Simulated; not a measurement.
Wannier-function calculation of LaCuS2

- system: LaCuS2 (P4/mmm, 4 atoms in the cell)
- method: maximally localised Wannier functions of PBE bands, plane waves, PAW, no spin polarisation

The structure was built on a prototype by a generator; it need not be a known phase. The geometry comes from this level: r2SCAN. It belongs to a series of runs on one base structure; here: anion s p. Figures and captions count atoms from 1; the log counts them from 0 in places.

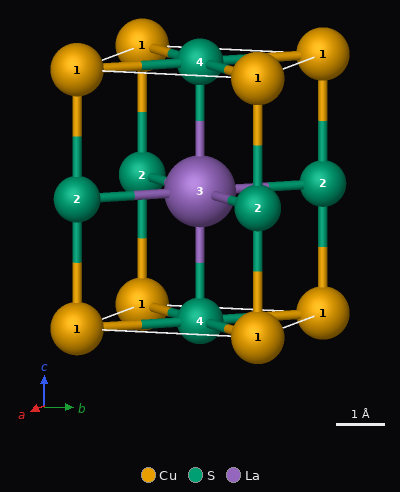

**Figure 1.** The input geometry (ball-and-stick view of the cell of the calculation, seen slightly off an axis; atoms are numbered from 1 in the order of the input). An atom can appear more than once, as a periodic image.

### Input
```yaml
crystal:
  lattice:
    - [4.0520135849, 0.0, 0.0]
    - [0.0, 4.0520135849, 0.0]
    - [0.0, 0.0, 5.5122015215]
  atoms:
    - { symbol: Cu, position: [0.0, 0.0, 0.0] }
    - { symbol: S, position: [0.0, 0.0, 0.5] }
    - { symbol: La, position: [0.5, 0.5, 0.5] }
    - { symbol: S, position: [0.5, 0.5, 0.0] }
kpoints:
  mp_grid: { grid: [6, 6, 4] }
  band_path:
    path:
      - [[0.0, 0.0, 0.0], [-2.194975936633e-52, 0.5, 0.0], [0.5, 0.5, 0.0], [0.0, 0.0, 0.0], [0.0, 0.0, 0.5], [-2.194975936633e-52, 0.5, 0.5], [0.5, 0.5, 0.5], [0.0, 0.0, 0.5]]
      - [[-2.194975936633e-52, 0.5, 0.0], [-2.194975936633e-52, 0.5, 0.5]]
      - [[0.5, 0.5, 0.0], [0.5, 0.5, 0.5]]
    npoints: 10
hamiltonian:
  xc: pbe
scf:
  occupations: { method: fermi_dirac, width: 0.02 }
  n_extra_bands: 6
output:
  forces: false
  stress: false
  eigenvalues: true
  wannier:
    kmesh: [4, 4, 4]
    projections: [{ species: S, l: s, shell: 3 }, { species: S, l: p, shell: 3 }]
    minimise: true
    write_hr: true
    conv_tol: 1.0e-08
    max_iter: 3000
  write_density: true
  write_potential: true
  elf: true
  volumetric_format: npy
```

### File wannier.win
```
! dft wannier90 interface
! projections by site (counted from 0) and shell: 1 3S, 3 3S, 1 3P, 3 3P
! states of the run's bands (counted from 1): 9-10, combinations of 11-21
! their least projectability: 0.7426
num_bands = 8
num_wann  = 8
num_iter  = 2000
conv_tol = 1e-8
conv_window = 5
guiding_centres = true
write_hr = true

begin unit_cell_cart
Ang
             4.0520135849                      0.0                      0.0
                      0.0             4.0520135849                      0.0
                      0.0                      0.0             5.5122015215
end unit_cell_cart

begin atoms_frac
Cu                       0.0                      0.0                      0.0
S                        0.0                      0.0                      0.5
La                       0.5                      0.5                      0.5
S                        0.5                      0.5                      0.0
end atoms_frac

mp_grid = 4 4 4
```

Machine: 4 threads of Arm Neoverse V2, 24 GiB of memory available, shared host.

Run as:
```bash
dft run input.yaml --threads 4 --pin off --max-ram 3686MiB --backend cpu --events-out ev --progress --plain --runs-dir out
```

### What the program printed
```
La: projections on atomic orbitals take those of the free atom [Kr 4d10] 4f0 5s2 5p6 5d1 6s2, of charge +0.00 (hamiltonian.pseudopotentials.projection_atoms); the dataset's partial waves leave at most 1.9e-5 of an orbital's norm unspanned inside its sphere
scf.n_extra_bands = 6 over 21 filled bands (N_el = 42.0): the run solves 27 bands
Engine: dft, aarch64-unknown-linux-gnu
Pseudopotentials: kind: paw
Pseudopotential: Cu, paw, valence charge 19, recommended cutoff 420 eV (normal), Cu.paw
Pseudopotential: S, paw, valence charge 6, recommended cutoff 420 eV (normal), S.paw
Pseudopotential: La, paw, valence charge 11, recommended cutoff 420 eV (normal), La.paw
Functional definition: PBE
  parameter kappa = 0.804
  parameter beta = 0.06672455060314922
  exchange = pbe_x(kappa = kappa, mu = beta*pi^2/3)
  correlation = pbe_c(beta = beta)
Crystal: 4 atoms, lattice volume = 90.504 Å³
Basis set: ecut = 420 eV, 1803 PW (Γ)
Bands: 27, of which v1, the nominal top of the filled ones, is band 21 counted from 1 (20 counted from 0)
Symmetry: 16 space group operations
Space group: P4/mmm (ITA 123), of the structure as read, at distance tolerance 4.5e-5 Å
k-points: 30 of 144
Non-local potential: Cu, projectors of the file, l = 0: 3, l = 1: 2, l = 2: 3, l = 3: 1
Non-local potential: S, projectors of the file, l = 0: 2, l = 1: 2, l = 2: 2
Non-local potential: La, projectors of the file, l = 0: 3, l = 1: 2, l = 2: 2, l = 3: 3
PAW form: soft (Blöchl's): semilocal exchange-correlation on the pseudo side does not see the compensation charge
PAW one-centre angular grid: Cu, 590 points (default); XC on 64 Gauss nodes
PAW one-centre angular grid: S, 110 points (default); XC on 64 Gauss nodes
PAW one-centre angular grid: La, 590 points (default); XC on 64 Gauss nodes
Initial density: superposition of atomic densities (neutral atoms: chi_scale 0, normalization atom), corrected by the library's trained network
Initial wavefunctions: pseudopotential atomic-orbital guess
Functional: x = pbe(κ = 0.804, μ = 0.2195149727645171), c = pbe(β = 0.06672455060314922)
SCF iter   1: F=—  HF=-14683.921873 eV  |F-HF|=—  |Δ(HF+E_count)|=         —  Δρ=2.20e-3  dr2=3.20e-3  ethr=1.77e-3  ⟨swp⟩=6.1  Hψ=3153  notcnv=0
preconditioner: auto → Kerker (q_TF=auto, 2.401 Å⁻¹)  [metal: Δε(μ)=0.033 eV  Ē_g=8.335 eV  σ=0.020 eV  W_gap=0.37  n_scr=20 (ndim 8)  ℏωp=22.1 eV  f_vac=0.000  D(μ)=1.44/eV (n_scr^D=6)]
SCF iter   2: F=—  HF=-14683.922710 eV  |F-HF|=—  |Δ(HF+E_count)|=   8.37e-4  Δρ=1.28e-3  dr2=9.66e-4  ethr=7.61e-6  ⟨swp⟩=2.4  Hψ=1813  notcnv=0  defer=35
SCF iter   3: F=—  HF=-14683.922758 eV  |F-HF|=—  |Δ(HF+E_count)|=   4.82e-5  Δρ=1.30e-3  dr2=9.59e-4  ethr=2.30e-6  ⟨swp⟩=2.0  Hψ=1470  notcnv=0  defer=35
SCF iter   4: F=—  HF=-14683.922644 eV  |F-HF|=—  |Δ(HF+E_count)|=   1.14e-4  Δρ=2.25e-4  dr2=3.43e-5  ethr=2.28e-6  ⟨swp⟩=2.2  Hψ=1219  notcnv=0  defer=35
SCF iter   5: F=—  HF=-14683.922645 eV  |F-HF|=—  |Δ(HF+E_count)|=   1.29e-6  Δρ=8.64e-5  dr2=6.69e-6  ethr=8.17e-8  ⟨swp⟩=2.7  Hψ=1320  notcnv=0  defer=35
SCF iter   6: F=—  HF=-14683.922647 eV  |F-HF|=—  |Δ(HF+E_count)|=   1.32e-6  Δρ=2.21e-5  dr2=5.81e-7  ethr=1.59e-8  ⟨swp⟩=2.6  Hψ=1186  notcnv=0  defer=35
SCF iter   7: F=—  HF=-14683.922647 eV  |F-HF|=—  |Δ(HF+E_count)|=   1.38e-7  Δρ=1.71e-5  dr2=1.55e-7  ethr=1.38e-9  ⟨swp⟩=2.1  Hψ=1108  notcnv=0  defer=35
SCF iter   8: F=-14683.922647 eV  HF=-14683.922647 eV  |F-HF|=1.64e-9  |Δ(HF+E_count)|=   3.06e-8  Δρ=3.11e-6  dr2=9.63e-9  ethr=2.38e-10  ⟨swp⟩=5.8  Hψ=2030  notcnv=0
SCF 1 converged in 8 iterations: F = -14683.922647 eV  dr2 = 9.63e-9
  greatest PAW one-centre occupation: 1.000 electrons in one spin orbital (limit 2), on the Cu atom at site 0 (counted from 0), in its partial waves of l = 0
```

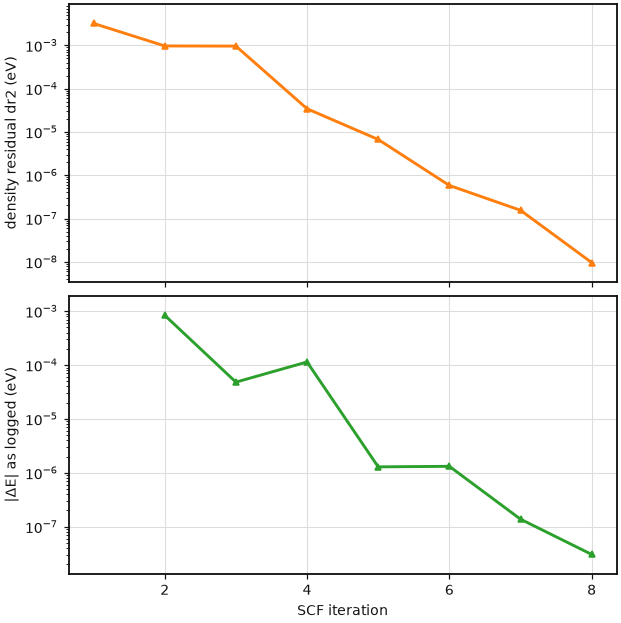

**Figure 2.** Convergence of the self-consistent field: density residual dr2 and size of the energy change against the SCF iteration. The residual falls at every step.

```
NSCF: frozen V_eff on 93 k-points
NSCF: frozen V_eff on 22 k-points
WARN: eigensolver did not converge (k=0): 2 band(s) unlocked after 20 sweeps at ethr=1.02e-12 eV (storage-precision floor; scheduled 1.00e-12 eV) (lowest unlocked band 24, counted from 0; max residual 5.54e-5 eV among the unlocked bands, 5.54e-5 eV over every band; other slots of this pass that fall short are told together in one closing line; warning suppressed until the next SCF loop or pass starts)
WARN: eigensolver did not converge in 9 slots of this pass, the one above among them; of largest residual over every band (k=10): 1 band(s) unlocked (lowest unlocked band 26, counted from 0; max residual 1.22e-4 eV among the unlocked bands, 1.22e-4 eV over every band); of lowest unlocked band (k=2): band 23
the Wannier pass solved 22 of the 64 points of its mesh, and has the states at the others by symmetry: states obtained by the crystal's operations at points that were solved too leave a residual of 3.31e-13 eV (read by the count's bands and the next), within 6.67e-6 eV
SCF converged after 8 iterations
Free energy (F): -14683.922647 eV
Harris-Foulkes:  -14683.922647 eV  (|F-HF|=1.64e-9)
Internal energy: -14683.920846 eV  (E = F + TS)
E sigma→0 (E₀):  -14683.921746 eV
Entropy (-TS):   -0.001801 eV (-0.450 meV/atom)
Fermi energy:    9.186615 eV
--- Per-component energies (eV) ---
  E_band       = -511.749413
  E_kinetic    = 705.649367
  E_local      = -6401.463174  (includes V_loc(G=0)·N_el)
  E_nonlocal   = 561.794206
  E_hartree    = 2806.384505
  E_xc         = -420.455075
  E_vxc        = -434.316076  (∫ρ·V_xc dr)
  E_paw        = -8297.072273  (= ΣΔE_a)
  E_vpaw       = -556.182702  (= ΣTr[D̂ρ^β])
  E_aug_tail   = 0.000284  (compensation charges beyond the density's cutoff)
  E_ewald      = -3638.758685
  E_smearing   = -0.001801  (= −TS)
  E_closure    = -0.000000  (closes the sum)
  Σ components = -14683.922647   (vs F -14683.922647, Δ=0.00e0)
--- Band table (eV; the first three rows and the last of 30) ---
  k-point 0: bands = ["-102.0370", "-59.5260", "-59.4189", "-59.4189", "-23.2383", "-7.1367", "-6.9677", "-6.9677", "-3.9252", "-3.0801", "5.5931", "6.6384", "6.6384", "7.4872", "7.4983", "7.4983", "7.6302", "7.6302", "7.6867", "7.7219", "7.7898", "8.8611", "9.4354", "11.4889", "11.6340", "11.7024", "11.8671"]
  k-point 1: bands = ["-102.0370", "-59.5260", "-59.4189", "-59.4189", "-23.2373", "-7.2983", "-6.9662", "-6.9662", "-3.8678", "-2.6810", "5.1877", "6.4401", "6.6055", "6.6055", "7.2292", "7.2292", "7.5257", "7.7244", "7.8032", "7.8032", "7.9385", "8.8303", "10.4740", "11.4697", "11.6344", "11.7013", "11.7017"]
  k-point 2: bands = ["-102.0370", "-59.5260", "-59.4189", "-59.4189", "-23.2364", "-7.4401", "-6.9646", "-6.9646", "-3.8297", "-2.2397", "4.9729", "5.3537", "6.5801", "6.5801", "7.0496", "7.0496", "7.5668", "7.7269", "7.8966", "7.8966", "7.9912", "8.7968", "11.4500", "11.6347", "11.6792", "11.6792", "11.7002"]
  k-point 29: bands = ["-102.0370", "-59.5260", "-59.4190", "-59.4190", "-23.1703", "-7.3817", "-7.3817", "-7.3048", "-3.7933", "-1.8783", "5.0752", "5.5354", "5.5354", "5.7907", "6.4304", "6.4304", "7.8591", "7.8591", "7.9049", "7.9248", "7.9786", "11.5170", "11.5170", "11.6085", "11.6085", "11.7723", "11.7860"]
Wannier search: line search 1 of at most 3000: gauge-dependent spread (as the search counts it) 4.1224281 Å², largest recent change 7.8e-2 Å² and fall left 2.2e-4 Å² against conv_tol 1.0e-8 Å², 0 stops escaped
WARN: [file] 68 periodic images of 56 elements of H(R) lie 4.88e-4 to 1.95e-3 Å beyond their element's nearest image, near the 9.77e-4 Å window within which an element is shared among its images; whether they share it moves the interpolated H(k) by 2.1e-2 eV (Frobenius norm, root mean square over the Brillouin zone); at the model's own mesh points H(k) does not change
```

### File v_z.tsv
```
# z_ang	v_es[eV]	v_tot[eV]
# format = dft-planar-average/11
# xc	pbe
# density_cutoff_ev	1680
# datasets	Cu=:simpson_from_first_knot:soft	S=:simpson_from_first_knot:soft	La=:simpson_from_first_knot:soft
# lattice	4.052013585	0.000000000	0.000000000
# lattice	0.000000000	4.052013585	0.000000000
# lattice	0.000000000	0.000000000	5.512201521
# sites	4
# site	29	0.000000000	0.000000000	0.000000000
# site	16	0.000000000	0.000000000	2.756100761
# site	57	2.026006792	2.026006792	2.756100761
# site	16	2.026006792	2.026006792	0.000000000
0.000000	6.283960e-2	-1.202094e1
0.137805	3.658770e-1	-1.155248e1
0.275610	1.325000e0	-1.012174e1
0.413415	3.035264e0	-7.767833e0
0.551220	5.410307e0	-4.692019e0
0.689025	7.931712e0	-1.433558e0
0.826830	9.898047e0	1.287414e0
0.964635	1.097185e1	3.049279e0
1.102440	1.135715e1	3.883472e0
1.240245	1.131910e1	4.063530e0
1.378050	1.092451e1	3.772587e0
1.515855	1.018847e1	3.006376e0
1.653660	9.067832e0	1.488049e0
1.791465	7.459413e0	-9.504641e-1
1.929271	5.183960e0	-4.223661e0
2.067076	2.324759e0	-8.116744e0
2.204881	-5.837729e-1	-1.194704e1
2.342686	-2.865464e0	-1.500153e1
2.480491	-4.199494e0	-1.696696e1
2.618296	-4.749791e0	-1.792225e1
2.756101	-4.872711e0	-1.819577e1
2.893906	-4.749791e0	-1.792225e1
3.031711	-4.199494e0	-1.696696e1
3.169516	-2.865464e0	-1.500153e1
3.307321	-5.837729e-1	-1.194704e1
3.445126	2.324759e0	-8.116744e0
3.582931	5.183960e0	-4.223661e0
3.720736	7.459413e0	-9.504641e-1
3.858541	9.067832e0	1.488049e0
3.996346	1.018847e1	3.006376e0
4.134151	1.092451e1	3.772587e0
4.271956	1.131910e1	4.063530e0
4.409761	1.135715e1	3.883472e0
4.547566	1.097185e1	3.049279e0
4.685371	9.898047e0	1.287414e0
4.823176	7.931712e0	-1.433558e0
4.960981	5.410307e0	-4.692019e0
5.098786	3.035264e0	-7.767833e0
5.236591	1.325000e0	-1.012174e1
5.374396	3.658770e-1	-1.155248e1
```

### File wannier.spreads.toml
```
omega_i_ang2 = 17.790243938496616
omega_d_ang2 = 0.0058904909366680885
omega_od_ang2 = 2.290625100547076
omega_total_ang2 = 20.08675952998036
least_projectability = 0.7426293469109415
b_vectors_match_mmn = true
n_iter = 30
converged = true
rejected_fitted_steps = 1

[[wannier]]
r = [0.14752826408992764, -0.5774328217450704, 2.659033733715821]
spread = 2.108573137153595

[[wannier]]
r = [0.4229460547199299, 0.41641286522607945, 2.656944727235171]
spread = 2.1086764230974335

[[wannier]]
r = [-0.575033445580567, 0.15649366999114395, 2.6591928088120684]
spread = 2.1087596031381226

[[wannier]]
r = [1.8734754791151687, 2.178391516155115, 0.6329081072680015]
spread = 2.5642358518303805

[[wannier]]
r = [1.8738882347665975, 2.177957687074408, -0.6333123633285295]
spread = 2.5643955657441726

[[wannier]]
r = [0.0006997602336505291, 0.0005662289911618689, 3.062732731428401]
spread = 2.7532793179751067

[[wannier]]
r = [2.0056798964341773, 1.673423475079363, 0.0002105388997956991]
spread = 2.9392343831347416

[[wannier]]
r = [2.378514500600463, 2.0463780785020345, 0.00020171599732739877]
spread = 2.9396052479067833

[[curvature_check]]
after_line_search = 10
omega_tilde_before_ang2 = 4.1217778725721965
krylov_steps = 36
lowest_ritz_value_ang2 = -2.9714034408368133
residual_ang2 = 5.53322586005824e-11
settled = true
first_negative_step = 3
curvature_along_ang2 = -2.5576737026214436
angle_rad = 1.5707963267948966
omega_tilde_after_ang2 = 2.538594918785272
outcome = "escaped"

[[curvature_check]]
after_line_search = 30
omega_tilde_before_ang2 = 2.296515591483744
krylov_steps = 42
lowest_ritz_value_ang2 = -5.508234359019291e-7
residual_ang2 = 9.074526006621776e-17
settled = true
first_negative_step = 17
curvature_along_ang2 = -5.508234359019292e-7
angle_rad = 0.0
omega_tilde_lowest_ang2 = 2.296515591483744
outcome = "no-descent"
```

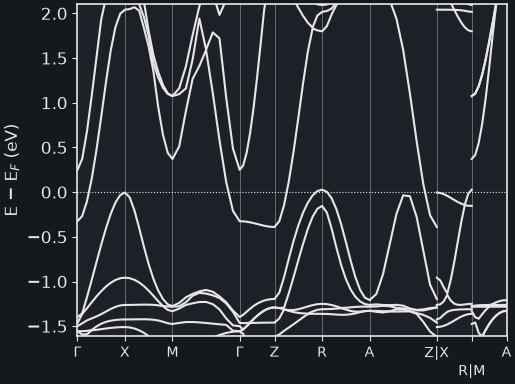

**Figure 3.** Band structure along Γ–X–M–Γ–Z–R–A–Z|X–R|M–A, with energies from the Fermi level. Bands cross the Fermi level: a metal at this level of theory.

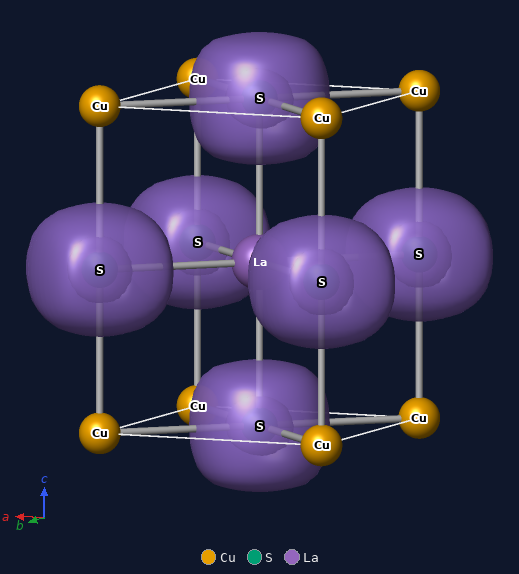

**Figure 4.** Isosurface of the electron localisation function at 0.7 (purple), seen at an oblique angle. Only the valence region is drawn (cores and ρ < 0.01 e/Å³ removed). Sticks mark near contacts. The outline is the cell set on symmetry axes. Along the contacts the grid gives the following. Cu–S (2.76 Å): the ELF peaks at about 0.85 in the valence shell of S, 0.8 Å from its nucleus, and drops to about 0.10 between the two atoms. La–S (2.76 Å): the ELF peaks at about 0.90 in the valence shell of S, 0.9 Å from its nucleus, and drops to about 0.25 between the two atoms. In a PAW calculation such maps are meaningful between the atoms, not at the nuclei.

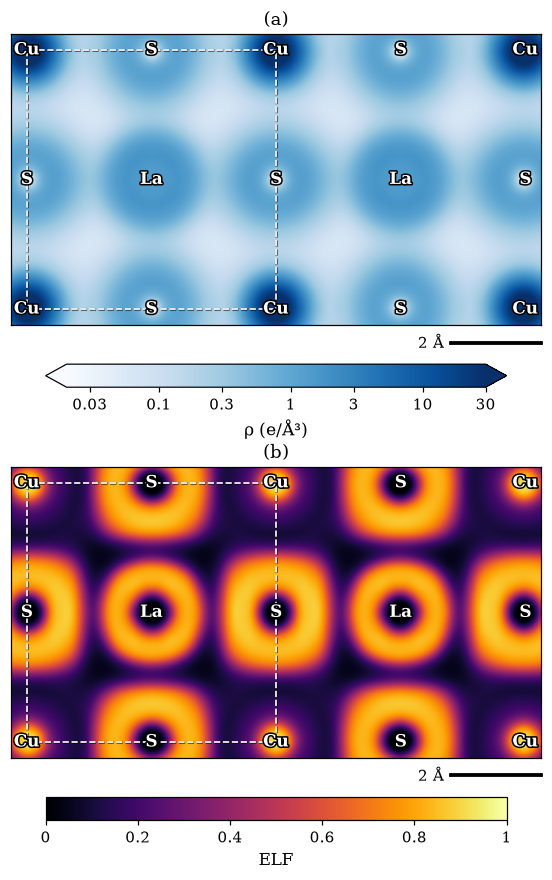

**Figure 5.** (a) valence pseudo-density; (b) electron localisation function on the (11̄0) plane of the conventional cell. Cu–S (2.76 Å): ρ is about 0.24 e/Å³ halfway, with its minimum of 0.2 e/Å³ about 1.2 Å from Cu; the ELF peaks at about 0.85 in the valence shell of S, 0.8 Å from its nucleus, and drops to about 0.10 between the two atoms. La–S (2.76 Å): ρ is about 0.36 e/Å³ halfway; the ELF peaks at about 0.90 in the valence shell of S, 0.9 Å from its nucleus, and drops to about 0.25 between the two atoms. Cu–S (2.87 Å): ρ is about 0.19 e/Å³ halfway; the ELF peaks at about 0.85 in the valence shell of S, 0.9 Å from its nucleus, and drops to about 0.10 between the two atoms. La–S (2.87 Å): ρ is about 0.28 e/Å³ halfway; the ELF peaks at about 0.85 in the valence shell of S, 0.8 Å from its nucleus, and drops to about 0.20 between the two atoms. Away from the nuclei the density in this plane falls to 0.06 e/Å³ at its lowest. The strong features right at Cu and La lie inside the PAW spheres (semicore, d or f shells) and say nothing about bonding.

### Key numbers

```json
{"quantity": "outcome", "value": "converged"}
{"quantity": "space group (tolerance 0.01 Å)", "value": "P4/mmm (123)"}
{"quantity": "electrons treated", "value": "42"}
{"quantity": "free energy", "value": "−14683.9226 eV"}
{"quantity": "total spread of the Wannier functions", "value": "20.087 Å²"}
{"quantity": "Fermi energy", "value": "9.187 eV"}
{"quantity": "band gap", "value": "none (metallic)"}
{"quantity": "wall time", "value": "3.3 s (CPU time 12 s)"}
{"quantity": "peak memory", "value": "0.44 GiB"}
```

### Notes

Warnings of the run: the eigensolver left some states unconverged.
